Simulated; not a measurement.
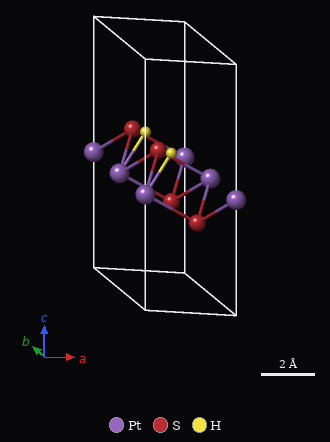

*The structure as given in the input (ball-and-stick view of the 1 × 2 repeat of the cell, with the vacuum cut short, seen slightly off an axis). An atom can appear more than once, as a periodic image.*

Geometry relaxation, with input and output: PtHS2 (part 1 of 3)

The run: geometry relaxation of PtHS2 (slab, 4 atoms in the cell). Method and program: DFT PBE+D3(BJ), scalar-relativistic, plane waves, PAW, PAW set soft_1, spin-polarised.

The input holds or restrains some coordinates. Forces given for the steps count only the free coordinates.

Input file:
```yaml
crystal:
  lattice:
    - [3.5413053603, 0.0, 0.0]
    - [-1.7706526802, 3.0668604046, 0.0]
    - [0.0, 0.0, 17.9838776832]
  atoms:
    - { symbol: Pt, position: [0.0, 0.0, 0.2914798985] }
    - { symbol: S, position: [0.3333333333, 0.6666666667, 0.3605383554] }
    - { symbol: S, position: [0.6666666667, 0.3333333333, 0.2224214416] }
    - { symbol: H, position: [0.3333333333, 1.1666666667, 0.3773101424], spin: 1.0 }
basis:
  ecutwfc: 420
kpoints:
  mp_grid: { grid: [9, 9, 1] }
hamiltonian:
  xc: pbe
  pseudopotentials: { kind: paw, paw: { folder: soft_1 } }
  dispersion: d3bj
scf:
  occupations: { method: gaussian, width: 0.05 }
output:
  forces: true
  eigenvalues: true
  populations: true
  write_density: true
  write_potential: true
  elf: true
  volumetric_format: npy
magnetization:
  spin_polarized: true
relax:
  adjacent_minimum: "off"
  f_tol: 0.025
  max_steps: 16
  constraints: [{ sites: [0, 1, 2] }, { sites: [3], fix: xy }]
efield:
  axis: 3
  dipole_correction: true
  ramp_width: 0.04
```

Hardware: 1 thread of Arm Neoverse V1, 24 GiB of memory available, shared host.

Launch command:
```bash
dft run input.yaml --threads 1 --pin off --max-ram 3072MiB --backend cpu --events-out ev --progress --plain --runs-dir out
```

Output:
```
Engine: dft, aarch64-unknown-linux-gnu
Pseudopotentials: kind: paw
Pseudopotential: Pt, paw, valence charge 18, recommended cutoff 420 eV (normal), [file]
Pseudopotential: S, paw, valence charge 6, recommended cutoff 420 eV (normal), [file]
Pseudopotential: H, paw, valence charge 1, recommended cutoff 420 eV (normal), [file]
Functional definition: PBE
  parameter kappa = 0.804
  parameter beta = 0.06672455060314922
  exchange = pbe_x(kappa = kappa, mu = beta*pi^2/3)
  correlation = pbe_c(beta = beta)
Crystal: 4 atoms, lattice volume = 195.317 Å³
Basis set: ecut = 420 eV, 3775 PW (Γ), exchange–correlation on 48×48×250 points (8 copies of the dense FFT grid, shifted against one another)
Bands: 20, of which v1, the nominal top of the filled ones, is band 16 counted from 1 (15 counted from 0)
Symmetry: 2 space group operations
k-points: 25 of 81 (time reversal used)
Non-local potential: Pt, projectors of the file, l = 0: 3, l = 1: 2, l = 2: 2, l = 3: 1
Non-local potential: S, projectors of the file, l = 0: 2, l = 1: 2, l = 2: 1
Non-local potential: H, projectors of the file, l = 0: 2, l = 1: 1
PAW form: soft (Blöchl's): semilocal exchange-correlation on the pseudo side does not see the compensation charge
PAW one-centre angular grid: Pt, 590 points (default); XC on 64 Gauss nodes
PAW one-centre angular grid: S, 110 points (default); XC on 64 Gauss nodes
PAW one-centre angular grid: H, 110 points (default); XC on 64 Gauss nodes
Initial density: superposition of atomic densities (neutral atoms: chi_scale 0, normalization atom)
Starting moments: Σ|m| = 1 μB on 1 of 4 sites
Initial wavefunctions: pseudopotential atomic-orbital guess
Functional: x = pbe(κ = 0.804, μ = 0.2195149727645171), c = pbe(β = 0.06672455060314922)
SCF iter   1: F=—  HF=-14345.502617 eV  |F-HF|=—  |Δ(HF+E_count)|=         —  Δρ=2.82e-2 (↑2.51e-2 ↓2.82e-2)  dr2=6.44e0  dr2_m=1.31e-1  M=0.431 μB ∫|m|=0.476 μB  β_m=0.30  ethr=3.10e-3  p=-0.000 e·Å  D=-5.67e-7 V/Å  ΔV_dip=0.00 eV  dr2_dipole=1.51e-2  V_vac-E_F(+/−)=4.39/4.39 eV  ⟨swp⟩=10.3  Hψ=7319  notcnv=0
efield: sawtooth ramp at fractional position 0.7799 (placed from the atoms, in the widest stretch of the axis that holds none; the zero of the levels goes with the place), width 0.0400; the density the first Hamiltonian is built on has a dipole p = -0.000 e·Å; the dipole correction subtracts the counter field D = -5.67e-7 V/Å, which shifts the + side's vacuum level by +0.00 eV against the − side's; the planar-averaged density in the ramp window peaks in size at 5.3e-6 e/Å³
preconditioner: auto → none  [insulator: Δε(μ)=0.074 eV  Ē_g=9.607 eV  σ=0.050 eV  W_gap=0.68  n_scr=10 (ndim 8)  ℏωp=12.7 eV  f_vac=0.660  D(μ)=1.65/eV (n_scr^D=6)  ε∞_Penn≈2.8]
SCF iter   2: F=—  HF=-14344.861940 eV  |F-HF|=—  |Δ(HF+E_count)|=   6.41e-1  Δρ=1.42e-2 (↑1.29e-2 ↓1.42e-2)  dr2=1.87e0  dr2_m=1.00e-1  M=0.392 μB ∫|m|=0.439 μB  β_m=0.30  ethr=3.10e-3  p=0.054 e·Å  D=5.01e-2 V/Å  ΔV_dip=-0.90 eV  dr2_dipole=6.36e-2  V_vac-E_F(+/−)=5.33/6.23 eV  ⟨swp⟩=4.2  Hψ=3061  notcnv=0  defer=14  κ⁻¹=1.0e0(r=1)
preconditioner: auto → LDOS  [metal: Δε(μ)=0.027 eV  Ē_g=9.932 eV  σ=0.050 eV  W_gap=0.30  n_scr=10 (ndim 8)  ℏωp=12.7 eV  f_vac=0.661  D(μ)=2.27/eV (n_scr^D=8)]
spin=Collinear: LDOS preconditioning applied to the charge; magnetization (m = ρ↑ − ρ↓) channel mixes plain (no charge-response kernel on spin).
SCF iter   3: F=—  HF=-14344.687843 eV  |F-HF|=—  |Δ(HF+E_count)|=   1.74e-1  Δρ=1.08e-2 (↑8.06e-3 ↓1.08e-2)  dr2=2.26e-1  dr2_m=6.72e-2  M=0.281 μB ∫|m|=0.331 μB  β_m=0.30  ethr=3.10e-3  p=0.035 e·Å  D=3.27e-2 V/Å  ΔV_dip=-0.59 eV  dr2_dipole=9.39e-3  V_vac-E_F(+/−)=4.97/5.56 eV  ⟨swp⟩=3.4  Hψ=1986  notcnv=0  defer=14  κ⁻¹=3.5e-3(r=2)
SCF iter   4: F=—  HF=-14344.732991 eV  |F-HF|=—  |Δ(HF+E_count)|=   4.51e-2  Δρ=6.75e-3 (↑4.29e-3 ↓6.75e-3)  dr2=3.55e-2  dr2_m=4.62e-2  M=0.251 μB ∫|m|=0.294 μB  β_m=0.30  ethr=7.28e-4  p=0.033 e·Å  D=3.09e-2 V/Å  ΔV_dip=-0.56 eV  dr2_dipole=1.67e-3  V_vac-E_F(+/−)=4.72/5.27 eV  ⟨swp⟩=2.9  Hψ=1742  notcnv=0  defer=14  κ⁻¹=7.3e-4(r=3)
SCF iter   5: F=—  HF=-14344.775011 eV  |F-HF|=—  |Δ(HF+E_count)|=   4.20e-2  Δρ=5.04e-3 (↑3.70e-3 ↓5.04e-3)  dr2=6.52e-3  dr2_m=3.36e-2  M=0.203 μB ∫|m|=0.244 μB  β_m=0.30  ethr=1.14e-4  p=0.033 e·Å  D=3.09e-2 V/Å  ΔV_dip=-0.56 eV  dr2_dipole=3.97e-4  V_vac-E_F(+/−)=4.64/5.19 eV  ⟨swp⟩=2.1  Hψ=1651  notcnv=0  defer=14  κ⁻¹=1.4e-4(r=4)
SCF iter   6: F=—  HF=-14344.803825 eV  |F-HF|=—  |Δ(HF+E_count)|=   2.88e-2  Δρ=3.96e-3 (↑3.19e-3 ↓3.96e-3)  dr2=2.39e-3  dr2_m=2.24e-2  M=0.183 μB ∫|m|=0.218 μB  β_m=0.30  ethr=2.10e-5  p=0.033 e·Å  D=3.04e-2 V/Å  ΔV_dip=-0.55 eV  dr2_dipole=1.41e-4  V_vac-E_F(+/−)=4.62/5.16 eV  ⟨swp⟩=2.0  Hψ=1784  notcnv=0  defer=14  κ⁻¹=8.6e-6(r=5)
SCF iter   7: F=—  HF=-14344.821898 eV  |F-HF|=—  |Δ(HF+E_count)|=   1.81e-2  Δρ=2.96e-3 (↑2.78e-3 ↓2.96e-3)  dr2=2.99e-4  dr2_m=1.46e-2  M=0.171 μB ∫|m|=0.201 μB  β_m=0.30  ethr=7.70e-6  p=0.032 e·Å  D=2.93e-2 V/Å  ΔV_dip=-0.53 eV  dr2_dipole=2.88e-7  V_vac-E_F(+/−)=4.61/5.14 eV  ⟨swp⟩=2.2  Hψ=1804  notcnv=0  defer=16  κ⁻¹=4.6e-6(r=6)
SCF iter   8: F=—  HF=-14344.832855 eV  |F-HF|=—  |Δ(HF+E_count)|=   1.10e-2  Δρ=2.42e-3 (↑2.15e-3 ↓2.42e-3)  dr2=2.15e-4  dr2_m=9.37e-3  M=0.160 μB ∫|m|=0.186 μB  β_m=0.72  ethr=9.65e-7  p=0.032 e·Å  D=2.93e-2 V/Å  ΔV_dip=-0.53 eV  dr2_dipole=8.47e-6  V_vac-E_F(+/−)=4.63/5.15 eV  ⟨swp⟩=3.0  Hψ=1849  notcnv=0  defer=16
Mixer restart at iter 8: flushing history
spin-set hold released at iteration 8 (site moments contracting): the magnetisation degrees of freedom join the quasi-Newton model from the next iteration; the mixer history was flushed
SCF iter   9: F=—  HF=-14344.846653 eV  |F-HF|=—  |Δ(HF+E_count)|=   1.38e-2  Δρ=1.57e-3 (↑1.11e-3 ↓1.57e-3)  dr2=8.56e-4  dr2_m=3.18e-3  M=0.123 μB ∫|m|=0.143 μB  β_m=0.51  ethr=6.94e-7  p=0.032 e·Å  D=2.92e-2 V/Å  ΔV_dip=-0.53 eV  dr2_dipole=8.19e-5  V_vac-E_F(+/−)=4.64/5.17 eV  ⟨swp⟩=3.3  Hψ=2249  notcnv=0  defer=16
density mixer auto → msr1: a metal under ldos (density of states about μ 0.75 of a free-electron gas's, 10 screened modes)
SCF iter  10: F=—  HF=-14344.855237 eV  |F-HF|=—  |Δ(HF+E_count)|=   8.58e-3  Δρ=8.51e-4 (↑4.92e-4 ↓8.51e-4)  dr2=1.83e-3  dr2_m=6.31e-4  M=0.045 μB ∫|m|=0.058 μB  β_m=0.75  ethr=6.94e-7  p=0.031 e·Å  D=2.88e-2 V/Å  ΔV_dip=-0.52 eV  dr2_dipole=2.63e-4  V_vac-E_F(+/−)=4.66/5.18 eV  ⟨swp⟩=3.7  Hψ=2417  notcnv=0  defer=16
SCF iter  11: F=—  HF=-14344.856069 eV  |F-HF|=—  |Δ(HF+E_count)|=   8.32e-4  Δρ=6.44e-4 (↑3.29e-4 ↓6.44e-4)  dr2=8.92e-4  dr2_m=3.52e-4  M=0.033 μB ∫|m|=0.043 μB  β_m=0.88  ethr=6.94e-7  p=0.030 e·Å  D=2.81e-2 V/Å  ΔV_dip=-0.51 eV  dr2_dipole=1.14e-4  V_vac-E_F(+/−)=4.67/5.18 eV  ⟨swp⟩=2.0  Hψ=1650  notcnv=0  defer=16
SCF iter  12: F=—  HF=-14344.856888 eV  |F-HF|=—  |Δ(HF+E_count)|=   8.20e-4  Δρ=9.49e-5 (↑8.51e-5 ↓9.49e-5)  dr2=4.10e-5  dr2_m=4.07e-6  M=0.001 μB ∫|m|=0.002 μB  β_m=0.87  ethr=6.94e-7  p=0.029 e·Å  D=2.70e-2 V/Å  ΔV_dip=-0.49 eV  dr2_dipole=1.03e-6  V_vac-E_F(+/−)=4.68/5.17 eV  ⟨swp⟩=3.4  Hψ=2242  notcnv=0  defer=16
SCF iter  13: F=—  HF=-14344.856906 eV  |F-HF|=—  |Δ(HF+E_count)|=   1.75e-5  Δρ=5.15e-5 (↑4.05e-5 ↓5.15e-5)  dr2=1.70e-5  dr2_m=8.21e-7  M=0.001 μB ∫|m|=0.002 μB  β_m=0.78  ethr=5.04e-8  p=0.029 e·Å  D=2.72e-2 V/Å  ΔV_dip=-0.49 eV  dr2_dipole=1.11e-7  V_vac-E_F(+/−)=4.68/5.17 eV  ⟨swp⟩=21.2  Hψ=11257  notcnv=0
SCF iter  14: F=—  HF=-14344.856905 eV  |F-HF|=—  |Δ(HF+E_count)|=   6.52e-7  Δρ=1.96e-5 (↑1.57e-5 ↓1.96e-5)  dr2=2.52e-6  dr2_m=1.02e-7  M=0.000 μB ∫|m|=0.001 μB  β_m=0.80  ethr=5.04e-8  p=0.029 e·Å  D=2.72e-2 V/Å  ΔV_dip=-0.49 eV  dr2_dipole=1.98e-7  V_vac-E_F(+/−)=4.68/5.17 eV  ⟨swp⟩=16.2  Hψ=9826  notcnv=0
SCF iter  15: F=—  HF=-14344.856905 eV  |F-HF|=—  |Δ(HF+E_count)|=   1.45e-7  Δρ=6.33e-6 (↑6.32e-6 ↓6.33e-6)  dr2=3.50e-7  dr2_m=5.59e-9  M=0.000 μB ∫|m|=0.000 μB  β_m=0.78  ethr=8.12e-9  p=0.029 e·Å  D=2.71e-2 V/Å  ΔV_dip=-0.49 eV  dr2_dipole=1.88e-8  V_vac-E_F(+/−)=4.68/5.17 eV  ⟨swp⟩=15.1  Hψ=9238  notcnv=0
SCF iter  16: F=—  HF=-14344.856905 eV  |F-HF|=—  |Δ(HF+E_count)|=   5.25e-8  Δρ=3.81e-6 (↑3.81e-6 ↓2.88e-6)  dr2=2.78e-8  dr2_m=1.49e-8  M=-0.000 μB ∫|m|=0.000 μB  β_m=0.89  ethr=1.13e-9  p=0.029 e·Å  D=2.71e-2 V/Å  ΔV_dip=-0.49 eV  dr2_dipole=1.48e-9  V_vac-E_F(+/−)=4.68/5.17 eV  ⟨swp⟩=13.0  Hψ=8174  notcnv=0
SCF iter  17: F=-14344.856905 eV  HF=-14344.856905 eV  |F-HF|=1.30e-9  |Δ(HF+E_count)|=   2.84e-8  Δρ=1.15e-6 (↑1.15e-6 ↓1.00e-6)  dr2=6.78e-9  dr2_m=1.36e-9  M=-0.000 μB ∫|m|=0.000 μB  ethr=8.97e-11  p=0.029 e·Å  D=2.71e-2 V/Å  ΔV_dip=-0.49 eV  dr2_dipole=4.81e-10  V_vac-E_F(+/−)=4.68/5.17 eV  ⟨swp⟩=11.4  Hψ=7615  notcnv=0
WARN: the starting moments were not kept: the SCF closed with an absolute magnetisation of 8.1e-5 μB, where they sum to 1 μB in size (1 site). That is at most 0.1 of that sum. Measured as dr2_m measures the in/out step, that magnetisation stands 1.3e-9 eV from none, at or under the dr2_threshold of 1.6e-5 eV: it is no larger than a step whose dr2_m would equal this threshold. The system may hold no moment; this SCF shows only that its start led to no more than that. To try another start: raise the starting moments (crystal.atoms[].spin, magnetization.per_species, magnetization.initial_magnetization, or on a non-collinear deck that types none of these the spinor_matrix: blocks that start its atoms; where the total moment is fixed, keep their sum and leave initial_magnetization as it is; typed ones take the place of any that the run laid by itself, positive ones on a crystal's lanthanoids without a Hubbard term where scf.initial_density.shell_occupations: [] is typed) or, if the notice of its spin-set hold's release reads "site moments contracting" or "site moments show no strong build", lengthen the hold (scf.mixing.spin_hold: { on: { confirm: 4 } }). Each may lead to a state that holds a moment. A second SCF, from the converged charge density, with the starting moments and any scf.initial_density.shell_occupations laid on it anew, would have followed, and was not run: the deck does not ask for one (magnetization.retry_lost_moments is false, the default). To let it run, set magnetization.retry_lost_moments: true and run the deck again, where that key's refused combinations let it; where memory then withholds it, that run's warning says so.
SCF 1 converged in 17 iterations: F = -14344.856905 eV  dr2 = 6.78e-9
  greatest PAW one-centre occupation: 1.000 electrons in one spin orbital (limit 2), on the Pt atom at site 0 (counted from 0), in its partial waves of l = 0
relax step   1: F+E_penalty+E_count = -14344.85690522 eV  Δ(F+E_penalty+E_count) = +0.000e0 eV  max|allowed force component| = 3.050e-1 eV/Å  Δτ_max = 0.0000 Å  (17 SCF iters, dr2 threshold 1.56e-5 eV, accepted)
Initial density: handed on by an earlier stage of this run
Starting moments: Σ|m| = 1 μB on 1 of 4 sites; this step starts from the density that it was given
Initial wavefunctions: those handed on with the density
iter 1 solved again at ethr=9.01e-6 eV; its pass at ethr=3.10e-3 eV (dr2=2.79e-3 eV) is discarded
```
